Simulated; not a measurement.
System: CaRuO.

Input file:

```
crystal:
  lattice:
    - [3.81734522, 0.0, 0.0]
    - [-1.90867261, 3.30591793, 0.0]
    - [0.0, 0.0, 3.92982568]
  atoms:
    - { symbol: Ca, position: [0.0, 0.0, 0.0] }
    - { symbol: Ru, position: [0.66666667, 0.33333333, 0.5], spin: 1.17 }
    - { symbol: O, position: [0.33333333, 0.66666667, 0.5], spin: 0.12 }
basis:
  ecutwfc: 420
kpoints:
  mp_grid: { grid: [12, 12, 12] }
hamiltonian:
  xc: pbe
scf:
  occupations: { method: gaussian, width: 0.1 }
output:
  forces: true
  stress: true
  eigenvalues: true
  populations: true
  write_density: true
  write_potential: true
  elf: true
  volumetric_format: npy
magnetization:
  spin_polarized: true
relax:
  adjacent_minimum: "off"
  f_tol: 0.01
  max_steps: 80
  cell: { stress_tol: 0.05 }
```

Launched as:

```sh
dft run input.yaml --threads 1 --pin off --max-ram 2560MiB --backend cpu --events-out ev --progress --plain --runs-dir out
```

Below, planes, directions and counts refer to the conventional cell (a = 3.64 Å, b = 3.64 Å, c = 4.22 Å, α = 90.00°, β = 90.00°, γ = 120.00°).

The fields are those of the run's last geometry, not of the input's.

Space group P-6m2; a structure generated by program, which may or may not match a known phase; spin-polarised.

Theory: DFT PBE, scalar-relativistic, plane waves, PAW.

Q: Predict the valence pseudo-density, electron localisation function and spin density between the atoms.

A: Ca–O (2.98 Å): ρ at the midpoint is about 0.1 e/Å³; the ELF is about 0.05 at the midpoint; no localised pair shows between them.
The largest spin moments sit on Ru: +0.6 μB in one cell of 3 atoms, with smaller moments on other sites: O (up to +0.08 μB): parallel main moments (a ferromagnetic arrangement) in this solution. The cell of the calculation (3 atoms) carries 0.9 μB of net spin moment.

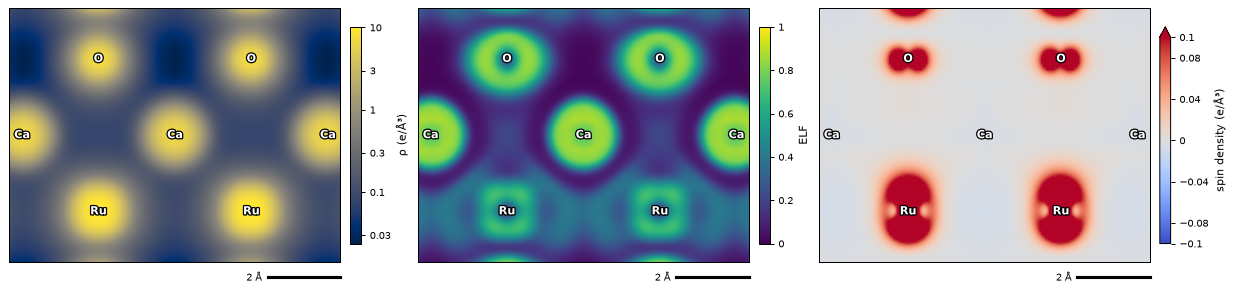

Computed valence pseudo-density, electron localisation function and spin density on the (110) plane of the conventional cell, in this order. 

The PBE cell relaxation behind this (3 atoms in its input) took 13 min (wall time) on one thread of Intel Xeon at 2.5 GHz (Skylake/Cascade Lake), with a peak memory of 0.59 GiB. The host was shared with other jobs. The program was a development build.
